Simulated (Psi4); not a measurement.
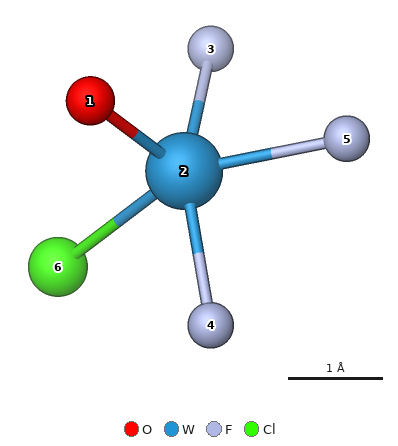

Figure 1. The input geometry (ball-and-stick view, seen at an oblique angle; atoms are numbered from 1 in the order of the input). Sticks mark near contacts.

**WClOF₃: energy and gradient calculation**

WClOF₃, computed with PBE0/def2-SVPD, RKS, core potentials def2 (Psi4 1.11).

The geometry comes from this level: PBE0-D4/def2-TZVP.

### The input (input.dat)
```
memory 1600 mb

molecule {
  0 1
  O     -0.310300    -1.609200     0.574400
  W      0.026800    -0.087600    -0.025500
  F      1.563800     0.388200     0.888900
  F     -1.292900     0.158600    -1.299200
  F      1.156400    -0.289700    -1.479000
  Cl    -1.101600     1.375800     1.294100
  units angstrom
  symmetry c1
}

set basis def2-SVPD
set scf_type df
set guess sad

energy_value = gradient("pbe0")
```

Launch command:
```bash
psi4 input.dat output.dat -n 1
```

### What the program printed
```
Psi4 1.11 release

gradient() will perform analytic gradient computation.

   => Loading Basis Set <=

    Name: DEF2-SVPD
    Role: ORBITAL
    Keyword: BASIS

    !!!  WARNING: ECP capability is in beta. Please check occupations closely.  !!!

         ---------------------------------------------------------
                                   SCF
                              RKS Reference
                        1 Threads,   1525 MiB Core
         ---------------------------------------------------------

  ==> Geometry <==

    Molecular point group: c1
    Full point group: C1

    Geometry (in Angstrom), charge = 0, multiplicity = 1:

       Center              X                  Y                   Z               Mass
    ------------   -----------------  -----------------  -----------------  -----------------
         O           -0.271114607398    -1.647367662434     0.526932480010    15.994914619570
         W            0.065985392602    -0.125767662434    -0.072967519990   183.950930920000
         F            1.602985392602     0.350032337566     0.841432480010    18.998403162730
         F           -1.253714607398     0.120432337566    -1.346667519990    18.998403162730
         F            1.195585392602    -0.327867662434    -1.526467519990    18.998403162730
         CL          -1.062414607398     1.337632337566     1.246632480010    34.968852682000

  Running in c1 symmetry.

  Rotational constants: A =      0.08926  B =      0.05828  C =      0.04853 [cm^-1]
  Rotational constants: A =   2675.94480  B =   1747.19922  C =   1454.77365 [MHz]
  Nuclear repulsion =  385.883011209019912

  Charge       = 0
  Multiplicity = 1
  Electrons    = 66
  Nalpha       = 33
  Nbeta        = 33

  ==> Algorithm <==

  SCF Algorithm Type is DF.
  DIIS enabled.
  MOM disabled.
  Fractional occupation disabled.
  Guess Type is SAD.
  Energy threshold   = 1.00e-08
  Density threshold  = 1.00e-08
  Integral threshold = 1.00e-12

  ==> Primary Basis <==

  Basis Set: DEF2-SVPD
    Blend: DEF2-SVPD
    Number of shells: 60
    Number of basis functions: 154
    Number of Cartesian functions: 169
    Spherical Harmonics?: true
    Max angular momentum: 3

  Core potential: DEF2-SVPD
    Number of shells: 4
    Number of ECP primitives: 10
    Number of ECP core electrons: 60
    Max angular momentum: 3

  ==> DFT Potential <==

   => LibXC <=

    Version 7.1.2

   => Composite Functional: PBE0 <=

    PBE0 Hyb-GGA Exchange-Correlation Functional

    Deriv               =              1
    GGA                 =           TRUE
    Meta                =          FALSE

    Exchange Hybrid     =           TRUE
    MP2 Hybrid          =          FALSE

   => Exchange Functionals <=

    0.7500   Perdew, Burke & Ernzerhof

   => Exact (HF) Exchange <=

    0.2500               HF

   => Correlation Functionals <=

    1.0000   Perdew, Burke & Ernzerhof

   => LibXC Density Thresholds  <==

    XC_HYB_GGA_XC_PBEH:  1.00E-15

   => Molecular Quadrature <=

    Radial Scheme          =       TREUTLER
    Pruning Scheme         =           NONE
    Nuclear Scheme         =       TREUTLER

    Blocking Scheme        =         OCTREE
    BS radius alpha        =              1
    Pruning alpha          =              1
    Radial Points          =             75
    Spherical Points       =            302
    Total Points           =         130691
    Total Blocks           =           1060
    Max Points             =            256
    Max Functions          =            150
    Weights Tolerance      =       1.00E-15

   => Loading Basis Set <=

    Name: (DEF2-SVPD AUX)
    Role: JKFIT
    Keyword: DF_BASIS_SCF

  ==> Integral Setup <==

  DFHelper Memory: AOs need 0.125 GiB; user supplied 0.650 GiB.
  SCF_SUBTYPE=INCORE selected. In-core MEM_DF algorithm will be used.
  Using in-core AOs.

  ==> MemDFJK: Density-Fitted J/K Matrices <==

    J tasked:                   Yes
    K tasked:                   Yes
    wK tasked:                   No
    Memory [MiB]:               665
    Algorithm:                 Core
    Schwarz Cutoff:           1E-12
    Mask sparsity (%):       1.7119
    Fitting Condition:        1E-10

   => Auxiliary Basis Set <=

  Basis Set: (DEF2-SVPD AUX)
    Blend: DEF2-UNIVERSAL-JKFIT
    Number of shells: 183
    Number of basis functions: 663
    Number of Cartesian functions: 868
    Spherical Harmonics?: true
    Max angular momentum: 6

  Cached 100.0% of DFT collocation blocks in 0.468 [GiB].

  Minimum eigenvalue in the overlap matrix is 9.3573659041E-04.
  Reciprocal condition number of the overlap matrix is 1.2125974446E-04.
    Using symmetric orthogonalization.

  ==> Pre-Iterations <==

  SCF Guess: Superposition of Atomic Densities via on-the-fly atomic UHF (no occupation information).

   -------------------------
    Irrep   Nso     Nmo
   -------------------------
     A        154     154
   -------------------------
    Total     154     154
   -------------------------

  ==> Iterations <==

                           Total Energy        Delta E     RMS |[F,P]|

   @DF-RKS iter SAD:  -900.12957661139012   -9.00130e+02   0.00000e+00
   @DF-RKS iter   1:  -900.56181373689219   -4.32237e-01   9.06308e-03 ADIIS/DIIS
   @DF-RKS iter   2:  -892.92762518340339    7.63419e+00   2.67891e-02 ADIIS/DIIS
   @DF-RKS iter   3:  -901.19350276924297   -8.26588e+00   4.42452e-03 ADIIS/DIIS
   @DF-RKS iter   4:  -901.21673824308255   -2.32355e-02   3.99290e-03 ADIIS/DIIS
   @DF-RKS iter   5:  -901.35918764748158   -1.42449e-01   3.83061e-04 ADIIS/DIIS
   @DF-RKS iter   6:  -901.35959731046751   -4.09663e-04   3.53204e-04 ADIIS/DIIS
   @DF-RKS iter   7:  -901.36054599185707   -9.48681e-04   1.50005e-04 ADIIS/DIIS
   @DF-RKS iter   8:  -901.36074411722439   -1.98125e-04   2.40110e-05 DIIS
   @DF-RKS iter   9:  -901.36074892890827   -4.81168e-06   1.02353e-05 DIIS
   @DF-RKS iter  10:  -901.36075000551159   -1.07660e-06   2.48404e-06 DIIS
   @DF-RKS iter  11:  -901.36075005731072   -5.17991e-08   9.85075e-07 DIIS
   @DF-RKS iter  12:  -901.36075006623298   -8.92226e-09   2.42815e-07 DIIS
   @DF-RKS iter  13:  -901.36075006687634   -6.43354e-10   3.16979e-08 DIIS
   @DF-RKS iter  14:  -901.36075006689612   -1.97815e-11   1.44881e-08 DIIS
   @DF-RKS iter  15:  -901.36075006689964   -3.52429e-12   2.40831e-09 DIIS
  Energy and wave function converged.

  ==> Post-Iterations <==

   Electrons on quadrature grid:
      Ntotal   =   66.0000570458 ; deviation = 5.705e-05

    Orbital Energies [Eh]
    ---------------------

    Doubly Occupied:

       1A   -101.732094     2A    -24.822522     3A    -24.822159
       4A    -24.822111     5A    -19.315956     6A     -9.580473
       7A     -7.318329     8A     -7.314035     9A     -7.313944
      10A     -3.198815    11A     -1.846214    12A     -1.839786
      13A     -1.832780    14A     -1.235450    15A     -1.217825
      16A     -1.201313    17A     -1.013549    18A     -0.879405
      19A     -0.582795    20A     -0.559950    21A     -0.556085
      22A     -0.548685    23A     -0.536507    24A     -0.506255
      25A     -0.488312    26A     -0.485770    27A     -0.468500
      28A     -0.462394    29A     -0.454362    30A     -0.433549
      31A     -0.427924    32A     -0.384660    33A     -0.381122

    Virtual:

      34A     -0.167988    35A     -0.111060    36A     -0.101508
      37A     -0.053917    38A     -0.014011    39A      0.005686
      40A      0.036522    41A      0.043877    42A      0.049988
      43A      0.092413    44A      0.101033    45A      0.102131
      46A      0.122417    47A      0.127848    48A      0.133482
      49A      0.152096    50A      0.168722    51A      0.187085
      52A      0.190717    53A      0.191337    54A      0.204519
      55A      0.208190    56A      0.229023    57A      0.237639
      58A      0.240901    59A      0.251558    60A      0.268393
      61A      0.273077    62A      0.273305    63A      0.301531
      64A      0.310615    65A      0.325093    66A      0.341903
      67A      0.348489    68A      0.356246    69A      0.398508
      70A      0.406665    71A      0.419819    72A      0.426042
      73A      0.445430    74A      0.479931    75A      0.483734
      76A      0.499301    77A      0.538365    78A      0.565567
      79A      0.581220    80A      0.607375    81A      0.631704
      82A      0.667106    83A      0.670350    84A      0.685783
      85A      0.699896    86A      0.741416    87A      0.754299
      88A      0.764903    89A      0.780430    90A      0.780839
      91A      0.817047    92A      0.823156    93A      0.833998
      94A      0.848790    95A      0.881438    96A      0.881831
      97A      0.906922    98A      0.941818    99A      0.942117
     100A      0.968652   101A      0.976240   102A      1.006778
     103A      1.065921   104A      1.092928   105A      1.105539
     106A      1.179508   107A      1.212792   108A      1.222198
     109A      1.235781   110A      1.250846   111A      1.266802
     112A      1.380482   113A      1.383619   114A      1.423078
     115A      1.452875   116A      1.483230   117A      1.502881
     118A      1.609946   119A      1.626020   120A      1.645830
     121A      1.664727   122A      1.686316   123A      1.688905
     124A      1.733816   125A      1.761772   126A      1.779686
     127A      1.840810   128A      1.887166   129A      1.991101
     130A      2.150466   131A      2.414331   132A      2.633674
     133A      2.767903   134A      2.803212   135A      2.918792
     136A      2.946250   137A      3.279678   138A      3.282830
     139A      3.304458   140A      3.317034   141A      3.322074
     142A      3.339691   143A      3.345876   144A      3.369039
     145A      3.377110   146A      3.389280   147A      3.393535
     148A      3.404078   149A      3.424901   150A      3.503116
     151A      3.624625   152A      3.991312   153A     68.589233
     154A    576.490595

    Final Occupation by Irrep:
              A
    DOCC [    33 ]
    NA   [    33 ]
    NB   [    33 ]

  @DF-RKS Final Energy:  -901.36075006689964

   => Energetics <=

    Nuclear Repulsion Energy =            385.8830112090199123
    One-Electron Energy =               -2036.8828941127180769
    Two-Electron Energy =                 806.6712558179774533
    DFT Exchange-Correlation Energy =     -57.0321229811789934
    Empirical Dispersion Energy =           0.0000000000000000
    VV10 Nonlocal Energy =                  0.0000000000000000
    Total Energy =                       -901.3607500668996408

Computation Completed

Properties will be evaluated at   0.000000,   0.000000,   0.000000 [a0]

Properties computed using the SCF density matrix

 Multipole Moments:

 ------------------------------------------------------------------------------------
     Multipole            Electronic (a.u.)      Nuclear  (a.u.)        Total (a.u.)
 ------------------------------------------------------------------------------------

 L = 1.  Multiply by 2.5417464519 to convert [e a0] to [Debye]
 Dipole X            :         10.1148983          -10.2091775           -0.0942792
 Dipole Y            :        -16.9238438           17.1652031            0.2413593
 Dipole Z            :        -11.4325873           11.5298686            0.0972812
 Magnitude           :                                                    0.2767788

 ------------------------------------------------------------------------------------

	total time  =         11 seconds =       0.18 minutes

         ------------------------------------------------------------
                                   SCF GRAD
         ------------------------------------------------------------

  ==> Geometry <==

    Molecular point group: c1
    Full point group: C1

    Geometry (in Angstrom), charge = 0, multiplicity = 1:

       Center              X                  Y                   Z               Mass
    ------------   -----------------  -----------------  -----------------  -----------------
         O           -0.271114607398    -1.647367662434     0.526932480010    15.994914619570
         W            0.065985392602    -0.125767662434    -0.072967519990   183.950930920000
         F            1.602985392602     0.350032337566     0.841432480010    18.998403162730
         F           -1.253714607398     0.120432337566    -1.346667519990    18.998403162730
         F            1.195585392602    -0.327867662434    -1.526467519990    18.998403162730
         CL          -1.062414607398     1.337632337566     1.246632480010    34.968852682000

  Nuclear repulsion =  385.883011209019912

  ==> Basis Set <==

  Basis Set: DEF2-SVPD
    Blend: DEF2-SVPD
    Number of shells: 60
    Number of basis functions: 154
    Number of Cartesian functions: 169
    Spherical Harmonics?: true
    Max angular momentum: 3

  Core potential: DEF2-SVPD
    Number of shells: 4
    Number of ECP primitives: 10
    Number of ECP core electrons: 60
    Max angular momentum: 3

  ==> DFJKGrad: Density-Fitted SCF Gradients <==

    Gradient:                    1
    J tasked:                  Yes
    K tasked:                  Yes
    wK tasked:                  No
    Integrals threads:           1
    Memory [MiB]:             1144
    Schwarz Cutoff:          1E-12
    Fitting Condition:       1E-10

   => Auxiliary Basis Set <=

  Basis Set: (DEF2-SVPD AUX)
    Blend: DEF2-UNIVERSAL-JKFIT
    Number of shells: 183
    Number of basis functions: 663
    Number of Cartesian functions: 868
    Spherical Harmonics?: true
    Max angular momentum: 6

  ==> DFT Potential <==

   => LibXC <=

    Version 7.1.2

   => Composite Functional: PBE0 <=

    PBE0 Hyb-GGA Exchange-Correlation Functional

    Deriv               =              1
    GGA                 =           TRUE
    Meta                =          FALSE

    Exchange Hybrid     =           TRUE
    MP2 Hybrid          =          FALSE

   => Exchange Functionals <=

    0.7500   Perdew, Burke & Ernzerhof

   => Exact (HF) Exchange <=

    0.2500               HF

   => Correlation Functionals <=

    1.0000   Perdew, Burke & Ernzerhof

   => LibXC Density Thresholds  <==

    XC_HYB_GGA_XC_PBEH:  1.00E-15

   => Molecular Quadrature <=

    Radial Scheme          =       TREUTLER
    Pruning Scheme         =           NONE
    Nuclear Scheme         =       TREUTLER

    Blocking Scheme        =         OCTREE
    BS radius alpha        =              1
    Pruning alpha          =              1
    Radial Points          =             75
    Spherical Points       =            302
    Total Points           =         130691
    Total Blocks           =           1060
    Max Points             =            256
    Max Functions          =            150
    Weights Tolerance      =       1.00E-15

  -Total Gradient:
     Atom            X                  Y                   Z
    ------   -----------------  -----------------  -----------------
       1        0.000737029337     0.003489016088    -0.001316954208
       2        0.001840821230     0.001589954022    -0.002670463108
       3       -0.006555557698    -0.002058988152    -0.004086183535
       4        0.005850842295    -0.001064891742     0.005425608003
       5       -0.004917937012     0.001526727589     0.006261983741
       6        0.002908039840    -0.003341767864    -0.003449588723

	total time  =          3 seconds =       0.05 minutes

    Psi4 run time: 0:00:14.16
```

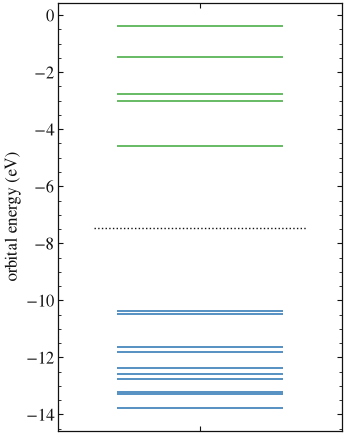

Figure 2. Orbital energies near the frontier; the dotted line parts filled from empty levels, and levels within 0.02 eV of each other stand side by side. Highest filled −10.37 eV, lowest empty −4.57 eV, 5.80 eV apart.

### Key numbers

```json
{"quantity": "outcome", "value": "converged"}
{"quantity": "total energy", "value": "−901.360750 hartree"}
{"quantity": "basis functions", "value": "154"}
{"quantity": "largest force", "value": "0.417 eV/Å"}
{"quantity": "HOMO", "value": "−10.37 eV"}
{"quantity": "LUMO", "value": "−4.57 eV"}
{"quantity": "dipole moment", "value": "0.70 D"}
{"quantity": "hardware", "value": "1 thread of AMD EPYC (Zen 5), 16 GiB of memory available, shared host"}
{"quantity": "wall time", "value": "15 s"}
{"quantity": "peak memory", "value": "0.82 GiB"}
```
